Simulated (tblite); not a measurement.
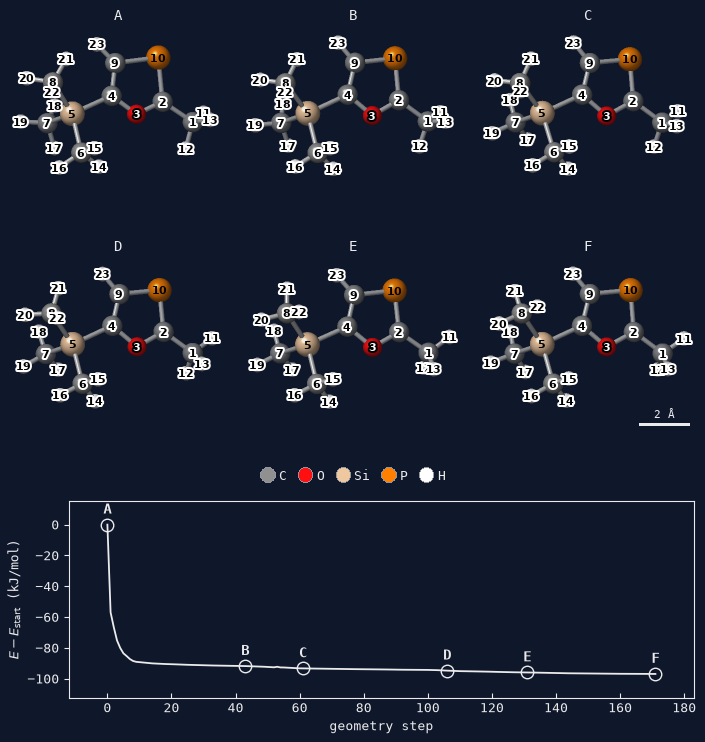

Frames of a relaxation of C7H13OPSi, marked on the history of the run. Style: ball-and-stick. Shown at a tilt.

Theory: GFN2-xTB geometry optimisation, gas phase in tblite. 

Q: What happens along the run?

A: The atom that moves furthest after the best rigid fit is H21 (1.01 Å). By element the largest moves are H 1.01 Å, C 0.22 Å, P 0.12 Å, O 0.08 Å, Si 0.06 Å. Some distances before and after: C9–P10 1.883 → 1.762 Å, C2–P10 1.810 → 1.719 Å, C2–O3 1.261 → 1.340 Å, O3–C4 1.291 → 1.345 Å. Bond angles that change, for instance: Si5–C4–C9 121.4° → 130.5°, C2–O3–C4 120.5° → 112.5°, C4–C9–P10 105.4° → 111.9°. Among other motions, torsion angles change about Si5–C8 by about 55°, C1–C2 by about 50°, Si5–C7 by about 25°. Over 171 geometry steps the energy falls by 96.9 kJ/mol. Cost: 1.9 s on 1 thread of Arm Neoverse V1, with other jobs on the host. From step 0 to 43: H23 moves most (0.31 Å), energy −91.8 kJ/mol. From step 43 to 61: H18 moves most (0.38 Å), energy −1.51 kJ/mol. From step 61 to 106: H11 moves most (0.40 Å), energy −1.44 kJ/mol. From step 106 to 131: H22 moves most (0.38 Å), energy −1.17 kJ/mol. From step 131 to 171: H21 moves most (0.32 Å), energy −0.98 kJ/mol.

| step | E − E(0), kJ/mol |
| --- | --- |
| 0 | 0.00 |
| 1 | -56.96 |
| 2 | -66.62 |
| 3 | -75.16 |
| 4 | -80.04 |
| 5 | -83.52 |
| 6 | -85.30 |
| 7 | -87.20 |
| 8 | -88.48 |
| 9 | -89.04 |
| 10 | -89.26 |
| 18 | -90.46 |
| 27 | -91.08 |
| 35 | -91.49 |
| 44 | -91.85 |
| 52 | -92.60 |
| 61 | -93.31 |
| 69 | -93.63 |
| 78 | -93.80 |
| 86 | -93.97 |
| 95 | -94.19 |
| 103 | -94.45 |
| 112 | -95.12 |
| 120 | -95.46 |
| 129 | -95.86 |
| 137 | -96.23 |
| 146 | -96.53 |
| 154 | -96.69 |
| 163 | -96.85 |
| 171 | -96.90 |
